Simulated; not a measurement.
The system is BiAs (built on the sites of a database entry of YAs), space group Imm2.

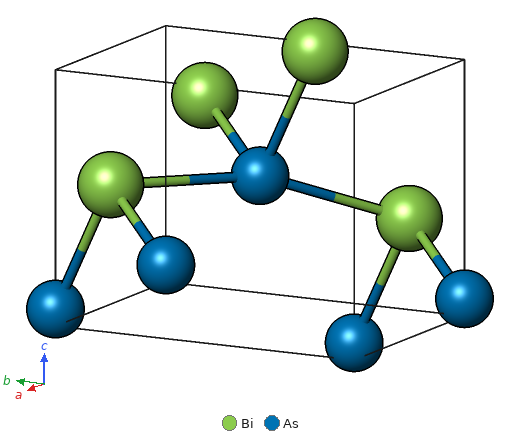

The structure (bismuth green, arsenic blue). Some periodic images of atoms are drawn too.

```
Bi As
1.0
    -2.10761    3.03716    2.35522
     2.10761   -3.03716    2.35522
     2.10761    3.03716   -2.35522
Bi As
1 1
Direct
  0.46591 0.96591 0.50000
  0.06691 0.06691 0.00000
```

Computed with an electronic-structure code: DFT RPBE, scalar-relativistic, plane waves, PAW. Run with cutoff 420 eV, 12×12×12 k-mesh, Methfessel-Paxton occupations, smearing width 0.15 eV. With no gap, or one that is small against the smearing, the frequencies hang on the k mesh and the smearing, most of all near Kohn anomalies. Spin-orbit coupling is left out, which can matter for the heavy elements here. The starting cell was built on a prototype and not taken from a measurement, so the phase need not exist.

Patterns of degenerate modes are one choice out of their space.

Give the vibrational modes at Γ at this level of theory.

2 atoms give 6 modes, of which three are translations at zero and 3 are optical. In the optical mode the centre of mass rests, so As takes the share M(Bi)/(M(As) + M(Bi)) = 74 % of the kinetic energy. The highest mode in this list at Γ lies at 160.7 cm⁻¹.

Modes at Γ, with each element's share of the kinetic energy:

```csv
mode,frequency (cm⁻¹),symmetry,Bi %,As %
1,0.0,acoustic,74,26
2,0.0,acoustic,74,26
3,0.0,acoustic,74,26
4,78.1,B2,26,74
5,122.9,B1,26,74
6,160.7,A1,26,74
```

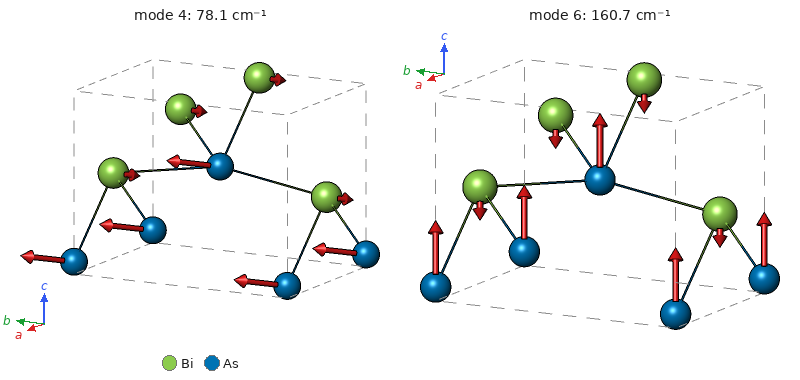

Displacement patterns of modes 4 and 6 at Γ; arrows are exaggerated.

The run (DFPT phonons, RPBE, BiAs, 2 atoms, k-mesh 12×12×12, cutoff 420 eV) took 91 s on 4 threads of AMD EPYC 7R43 (Zen 3), shared host.

[Logs are printed without paths, hosts, clocks, repeated set-up lines and the standing remarks that a program may print on its own settings, such as how far it seeks lower states.]

[Hosts, paths, dates, database ids (printed as entryN), source tags and the programs' standing remarks are cut or masked in the printed files.]
